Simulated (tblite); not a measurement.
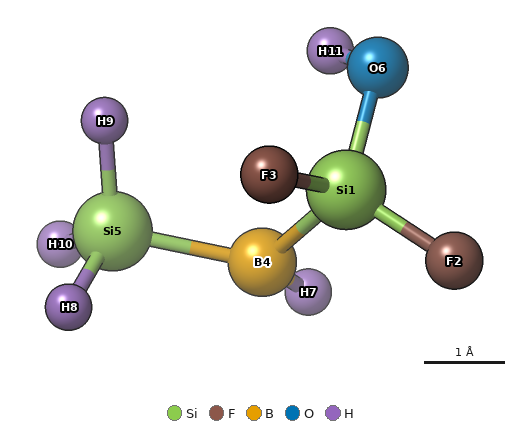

*The input geometry (ball-and-stick view, seen at a tilt; atoms are numbered from 1 in the order of the input).*

Bond lengths as drawn: B–H 1.17 Å, B–Si 1.92 to 1.97 Å, F–Si 1.67 to 1.68 Å, H–O 0.98 Å, H–Si 1.45 to 1.47 Å and O–Si 1.72 Å.

Run report: BSi$_{2}$H$_{5}$OF$_{2}$, geometry relaxation

BSi$_{2}$H$_{5}$OF$_{2}$, computed with GFN2-xTB geometry optimisation, gas phase (tblite 0.8.0).

**Input file**
```
{"job": {"kind": "relax", "xc": "GFN2-xTB", "basis": "xTB"}, "charge": 0, "multiplicity": 1}
Si     1.517065    -0.166019     0.140567
F      2.944469     0.412873    -0.529376
F      1.333760    -1.775260    -0.270582
B     -0.045320     0.822703    -0.529391
Si    -1.665589    -0.214397    -0.575659
O      1.468303     0.021835     1.854370
H      0.005715     1.995326    -0.484794
H     -1.643819    -0.896809    -1.855618
H     -1.583639    -1.130418     0.569893
H     -2.860473     0.600725    -0.496047
H      0.575396     0.289789     2.141733
```

The first line tells a small driver script what to run in tblite; the rest is the geometry in Å.

Launched with:
```bash
OMP_NUM_THREADS=1 python <driver script> task.json out
```

**The program's output**
```
step      E/eV     max force
  0    -568.21825    2.078
  1    -568.39506    1.553
  2    -568.58514    1.451
  3    -568.63393    0.577
  4    -568.66569    0.480
  5    -568.74829    0.864
  6    -568.77173    0.691
  7    -568.79577    0.301
  8    -568.80469    0.269
  9    -568.81694    0.285
 10    -568.82461    0.337
 11    -568.83156    0.303
 12    -568.83796    0.236
 13    -568.84537    0.261
 14    -568.85348    0.389
 15    -568.86100    0.344
 16    -568.86590    0.180
 17    -568.87034    0.259
 18    -568.87785    0.311
 19    -568.88677    0.356
 20    -568.89291    0.284
 21    -568.89636    0.155
 22    -568.89890    0.157
 23    -568.90272    0.222
 24    -568.91086    0.432
 25    -568.92290    0.591
 26    -568.93464    0.470
 27    -568.94195    0.199
 28    -568.94410    0.148
 29    -568.94452    0.343
 30    -568.94844    0.208
 31    -568.95186    0.177
 32    -568.95678    0.110
 33    -568.95851    0.163
 34    -568.96003    0.116
 35    -568.96286    0.150
 36    -568.96509    0.153
 37    -568.96750    0.100
 38    -568.96917    0.089
 39    -568.97050    0.259
 40    -568.97151    0.148
 41    -568.97282    0.205
 42    -568.97611    0.427
 43    -568.97787    0.191
 44    -568.98019    0.126
 45    -568.98202    0.192
 46    -568.98314    0.095
 47    -568.98446    0.205
 48    -568.98704    0.239
 49    -568.99452    0.228
 50    -568.99738    0.383
 51    -568.98334    1.129
 52    -569.00089    0.217
 53    -569.00269    0.185
 54    -569.00987    0.200
 55    -569.01847    0.540
 56    -569.02433    0.199
 57    -569.02874    0.470
 58    -569.03216    0.194
 59    -569.03475    0.185
 60    -569.03827    0.867
 61    -569.04822    0.172
 62    -569.05152    0.124
 63    -569.05360    0.399
 64    -569.05488    0.199
 65    -569.05635    0.111
 66    -569.06155    0.213
 67    -569.07113    0.186
 68    -569.06407    1.065
 69    -569.07782    0.216
 70    -569.07976    0.079
 71    -569.08103    0.246
 72    -569.08165    0.218
 73    -569.08359    0.091
 74    -569.08459    0.082
 75    -569.08692    0.072
 76    -569.08821    0.066
 77    -569.08889    0.077
 78    -569.08923    0.110
 79    -569.08958    0.052
 80    -569.08981    0.061
 81    -569.09001    0.063
 82    -569.09031    0.056
 83    -569.09077    0.072
 84    -569.09134    0.070
 85    -569.09184    0.048
 86    -569.09212    0.039
 87    -569.09224    0.031
 88    -569.09231    0.027
 89    -569.09240    0.029
 90    -569.09253    0.039
 91    -569.09273    0.046
 92    -569.09296    0.047
 93    -569.09312    0.034
 94    -569.09320    0.029
 95    -569.09325    0.032
 96    -569.09331    0.030
 97    -569.09338    0.030
 98    -569.09348    0.033
 99    -569.09361    0.040
100    -569.09375    0.040
101    -569.09388    0.030
102    -569.09397    0.021
103    -569.09402    0.016
104    -569.09405    0.011
105    -569.09407    0.015
106    -569.09408    0.010
107    -569.09410    0.009
108    -569.09411    0.007
```

**Trajectory as extended XYZ (Å, eV, eV/Å), 10 of the 28 frames kept, from step=0 to step=108**
```
11
Properties=species:S:1:pos:R:3:forces:R:3 step=0 energy=-568.21825
Si    1.5171   -0.1660    0.1406    0.0340   0.3680   0.2540
F     2.9445    0.4129   -0.5294   -1.1980  -1.0050   1.0180
F     1.3338   -1.7753   -0.2706    0.6690   1.3400   0.5780
B    -0.0453    0.8227   -0.5294    1.0890   0.2820   0.7220
Si   -1.6656   -0.2144   -0.5757    0.1690   0.1250  -0.1000
O     1.4683    0.0218    1.8544   -0.5290  -0.1890  -2.0010
H     0.0057    1.9953   -0.4848   -0.0980  -0.0800  -0.2550
H    -1.6438   -0.8968   -1.8556   -0.2770  -0.3970  -0.2440
H    -1.5836   -1.1304    0.5699   -0.3310  -0.1580  -0.0100
H    -2.8605    0.6007   -0.4960   -0.5030   0.0170   0.0790
H     0.5754    0.2898    2.1417    0.9750  -0.3030  -0.0420
11
Properties=species:S:1:pos:R:3:forces:R:3 step=12 energy=-568.83796
Si    1.5009   -0.0991    0.1095    0.0290   0.1060   0.0930
F     3.0035    0.2489   -0.3376   -0.0780   0.0190   0.0820
F     1.5110   -1.6762   -0.2277   -0.0370   0.1120  -0.0270
B    -0.0364    0.9102   -0.5156   -0.1810  -0.1480   0.0360
Si   -1.6975   -0.1629   -0.6121   -0.0370  -0.0440   0.0000
O     1.5243   -0.0023    1.7351    0.0800   0.0190  -0.0730
H    -0.0421    2.0853   -0.5855    0.0510  -0.1870  -0.0700
H    -1.7514   -0.9735   -1.8462   -0.0430   0.1220   0.0840
H    -1.7335   -1.1492    0.4967   -0.0370   0.1180  -0.0850
H    -2.9859    0.5576   -0.4971    0.1620  -0.0490  -0.0640
H     0.7531    0.2214    2.2455    0.0900  -0.0690   0.0230
11
Properties=species:S:1:pos:R:3:forces:R:3 step=24 energy=-568.91086
Si    1.5129   -0.0377    0.1840    0.0720  -0.0770   0.0210
F     3.0049    0.3491   -0.2548   -0.0500   0.0580  -0.1020
F     1.5111   -1.5921   -0.2612    0.0390   0.0170   0.0880
B    -0.0727    0.8346   -0.5067    0.0860  -0.0510  -0.0240
Si   -1.7435   -0.1795   -0.6259   -0.3150  -0.2930   0.0380
O     1.6827    0.0537    1.7932   -0.1470  -0.0110   0.1390
H    -0.0561    1.9631   -0.7919    0.0010   0.1790  -0.0840
H    -1.8555   -0.9437   -1.8930    0.0730   0.0910   0.2100
H    -1.9013   -1.1531    0.4964    0.0160   0.1730  -0.2560
H    -2.9865    0.6192   -0.5780    0.0960  -0.0070   0.0170
H     0.9500    0.0468    2.4030    0.1300  -0.0790  -0.0480
11
Properties=species:S:1:pos:R:3:forces:R:3 step=36 energy=-568.96509
Si    1.4894    0.0131    0.2759   -0.0400  -0.0610   0.0130
F     2.8804    0.5478   -0.3108    0.0440   0.0120   0.0070
F     1.5929   -1.5522   -0.1174    0.0210  -0.0350  -0.0030
B    -0.1027    0.7832   -0.5245    0.0350   0.0400   0.0010
Si   -1.8223   -0.1611   -0.6368    0.0680  -0.0020   0.0100
O     1.7601    0.1100    1.8708    0.0020   0.1270  -0.0850
H    -0.0218    1.8307   -1.0462   -0.0030   0.0010   0.0060
H    -1.8691   -0.9399   -1.8864   -0.0590   0.0660  -0.0180
H    -2.0749   -1.1519    0.4215   -0.0350   0.0220   0.0520
H    -2.9808    0.7509   -0.6126   -0.0010  -0.0880  -0.0300
H     1.1947   -0.2704    2.5316   -0.0310  -0.0820   0.0470
11
Properties=species:S:1:pos:R:3:forces:R:3 step=48 energy=-568.98704
Si    1.4905    0.0092    0.2642    0.0160   0.0490  -0.0510
F     2.8822    0.5593   -0.3229   -0.0190  -0.0110   0.0520
F     1.7001   -1.5721    0.0089   -0.0410  -0.0800  -0.0490
B    -0.0937    0.7724   -0.5653    0.0050   0.0670   0.0640
Si   -1.8392   -0.1346   -0.6275   -0.0070  -0.0120  -0.0070
O     1.6263    0.2142    1.8662   -0.1500  -0.0710   0.1710
H     0.0161    1.8278   -1.0726   -0.0620  -0.0780   0.0060
H    -1.9032   -0.8814   -1.8952   -0.0170  -0.0550  -0.0140
H    -2.1030   -1.1111    0.4470    0.0390   0.0290  -0.0400
H    -3.0455    0.7132   -0.6329    0.0940   0.0400   0.0160
H     1.3153   -0.4365    2.4952    0.1420   0.1230  -0.1480
11
Properties=species:S:1:pos:R:3:forces:R:3 step=60 energy=-569.03827
Si    1.4702    0.0296    0.2395    0.0390  -0.0990   0.0800
F     2.9786    0.4630   -0.1528   -0.1380   0.0100  -0.0020
F     1.6542   -1.5676    0.0136   -0.0120   0.1010   0.0100
B    -0.0890    0.7806   -0.6263   -0.0140   0.0920  -0.0510
Si   -1.8126   -0.1651   -0.6651   -0.0170   0.0010  -0.0730
O     1.2987    0.2442    1.8378    0.2520  -0.6950   0.4520
H    -0.0898    1.8672   -1.0722    0.1340  -0.0630   0.0080
H    -2.0102   -0.9675   -1.8895    0.0250   0.0910   0.0430
H    -2.0598   -1.1017    0.4373   -0.0070  -0.0120   0.0540
H    -2.9208    0.8069   -0.6200   -0.0580  -0.0800  -0.0100
H     1.6263   -0.4291    2.4630   -0.2050   0.6550  -0.5110
11
Properties=species:S:1:pos:R:3:forces:R:3 step=72 energy=-569.08165
Si    1.4179   -0.0021    0.2843    0.0020  -0.0150  -0.0260
F     2.9052    0.4794   -0.1259    0.0030   0.0230   0.0480
F     1.6300   -1.5727   -0.0424   -0.0070  -0.0170   0.0480
B    -0.0931    0.7911   -0.6281    0.0160  -0.0050  -0.0080
Si   -1.8274   -0.1364   -0.6775   -0.0100   0.0050   0.0260
O     1.2527    0.1589    1.8837    0.0870  -0.1470   0.0980
H     0.0354    1.8326   -1.1513   -0.0520  -0.0230  -0.0090
H    -2.0100   -0.9395   -1.9000    0.0380   0.0420  -0.0040
H    -2.0421   -1.0784    0.4317   -0.0200   0.0030   0.0030
H    -2.9839    0.7747   -0.6312   -0.0030   0.0050  -0.0100
H     1.7610   -0.3472    2.5218   -0.0560   0.1300  -0.1660
11
Properties=species:S:1:pos:R:3:forces:R:3 step=84 energy=-569.09134
Si    1.4098   -0.0145    0.2931   -0.0150  -0.0170  -0.0250
F     2.9096    0.4820   -0.0527   -0.0030   0.0060  -0.0040
F     1.6268   -1.5821   -0.0476    0.0200   0.0080  -0.0010
B    -0.0960    0.7755   -0.6304   -0.0200   0.0330  -0.0060
Si   -1.8423   -0.1288   -0.6654    0.0100   0.0050   0.0050
O     1.2293    0.1103    1.8942    0.0110  -0.0050  -0.0150
H     0.0248    1.7954   -1.1999    0.0100  -0.0600   0.0350
H    -1.9857   -0.9030   -1.9128   -0.0040   0.0080   0.0120
H    -2.0920   -1.0786    0.4296   -0.0080   0.0150  -0.0260
H    -2.9885    0.7964   -0.6422    0.0000  -0.0060  -0.0030
H     1.8500   -0.2924    2.4991   -0.0010   0.0140   0.0270
11
Properties=species:S:1:pos:R:3:forces:R:3 step=96 energy=-569.09331
Si    1.4160   -0.0301    0.2927    0.0040   0.0040   0.0020
F     2.9013    0.5019   -0.0630    0.0010   0.0030   0.0030
F     1.6717   -1.5905   -0.0488    0.0030  -0.0030   0.0020
B    -0.0999    0.7567   -0.6156   -0.0140  -0.0130  -0.0040
Si   -1.8570   -0.1217   -0.6587   -0.0040   0.0010  -0.0190
O     1.2362    0.1013    1.8927    0.0130  -0.0150   0.0220
H     0.0337    1.7663   -1.1957    0.0030   0.0060   0.0080
H    -1.9809   -0.8830   -1.9167   -0.0130  -0.0010   0.0070
H    -2.1394   -1.0804    0.4189    0.0000   0.0110  -0.0060
H    -2.9974    0.8114   -0.6530    0.0140  -0.0070   0.0030
H     1.8616   -0.2717    2.5125   -0.0070   0.0150  -0.0190
11
Properties=species:S:1:pos:R:3:forces:R:3 step=108 energy=-569.09411
Si    1.4179   -0.0397    0.2975    0.0000   0.0000   0.0010
F     2.8963    0.5148   -0.0545   -0.0040   0.0000   0.0010
F     1.6977   -1.5957   -0.0454   -0.0010   0.0020   0.0010
B    -0.1002    0.7387   -0.6164    0.0050  -0.0010   0.0060
Si   -1.8649   -0.1234   -0.6721   -0.0010  -0.0030   0.0050
O     1.2381    0.0885    1.8981    0.0010  -0.0010  -0.0020
H     0.0366    1.7573   -1.1804    0.0010   0.0010  -0.0020
H    -2.0120   -0.8856   -1.9258   -0.0020   0.0010   0.0000
H    -2.1599   -1.0727    0.4102    0.0010   0.0010  -0.0040
H    -2.9886    0.8293   -0.6609    0.0030  -0.0010  -0.0020
H     1.8848   -0.2513    2.5146   -0.0020   0.0020  -0.0040
```

**Key numbers**

- outcome: converged
- total energy: −569.0941 eV
- hardware: 1 CPU thread, shared host
- wall time: 2.4 s
- peak memory: 0.17 GiB

Hardware: one thread of Arm Neoverse V1. The machine was shared with other jobs.
